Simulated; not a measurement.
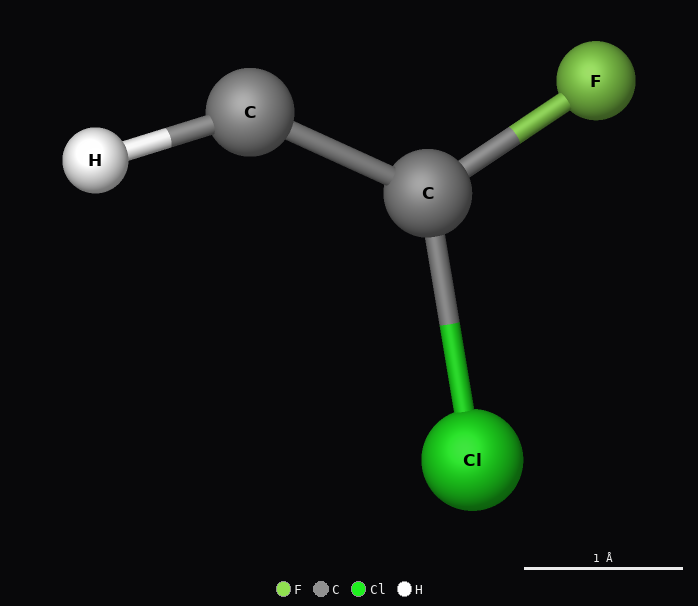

Ball-and-stick drawing of a structure. Every bond is drawn as one stick, whatever its order.

The species is neutral and a spin doublet. The computed structure is the end point of a PBE0-D4/def2-TZVP optimisation. No frequency run is at hand to confirm it as a minimum.

Describe the molecule.

Formula C2HClF. This geometry has Cs symmetry. It is an open-shell species. All atoms lie on one plane. Coordination: 1 C trigonal planar; 1 C bent.

The parts below concern this one geometry. Atoms keep their numbers from picture to picture.

### Shape

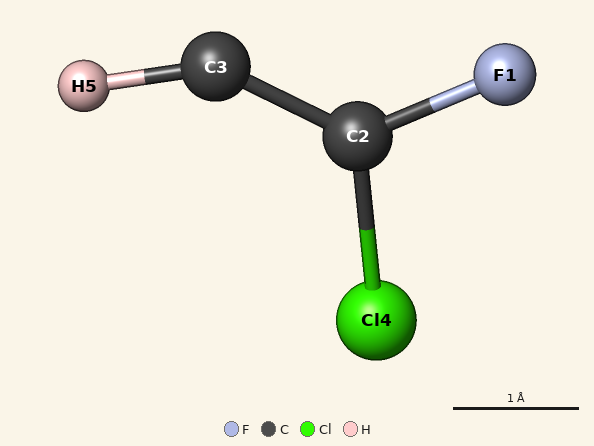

Numbered structure. No frequency run is at hand to confirm it as a minimum.

Which atoms are bonded, and how long are the bonds?

```
  bond  length (Å)
 F1–C2       1.323
 C2–C3       1.299
C2–Cl4       1.721
 C3–H5       1.073
```

### Dipole moment

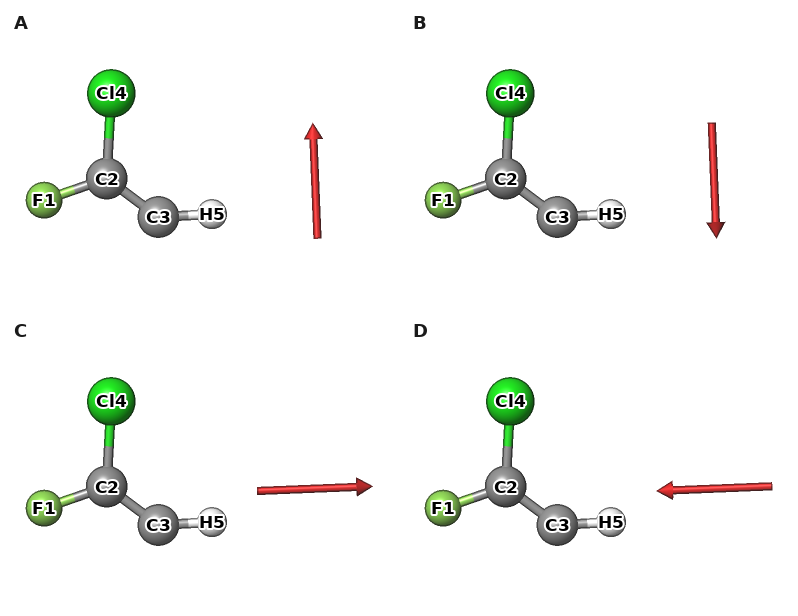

The same molecule four times, each with an arrow. No frequency run is at hand to confirm it as a minimum. Properties computed with UKS PBE0-D4/def2-TZVP.

Which arrow points along the dipole moment, from the negative to the positive end?

C. The dipole moment is 1.36 D; it points from the side of F1 to the side of H5 (the outermost atoms at the two ends).

### Electronic properties

No frequency run is at hand to confirm it as a minimum. Level of theory: UKS PBE0-D4/def2-TZVPP.

Give the ⟨S²⟩ of the determinant at this level.

0.764.

What is the HOMO energy (Kohn–Sham orbital)?

−7.71 eV.

### Charges

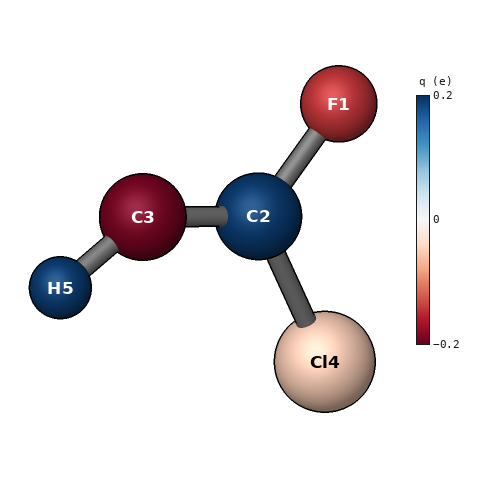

Atoms are coloured by their Mulliken charges. No frequency run is at hand to confirm it as a minimum. Method: UKS PBE0-D4/def2-TZVP.

Which atom carries the highest charge (most positive or least negative)?

C2, H5 (0.19 e).

And the lowest?

C3 (−0.19 e).

List the Mulliken charges.

```
atom  value (e)
  F1      −0.14
  C2       0.19
  C3      −0.19
 Cl4      −0.05
  H5       0.19
```

Mulliken values depend strongly on the basis set and can even reverse the polarity of a bond.

Wall time of the runs with 5 atoms in the input: PBE0-D4/def2-TZVPP, 4.8 s; PBE0-D4/def2-TZVP, 37 s. They ran on 2 threads of Intel Xeon Platinum 8259CL. Launch command: `dft run in.yaml --threads 2 --pin off --events-out ev --progress --plain --max-ram 4352MiB`. This isn't a like-for-like benchmark. The hosts were shared, and the program was a development build.
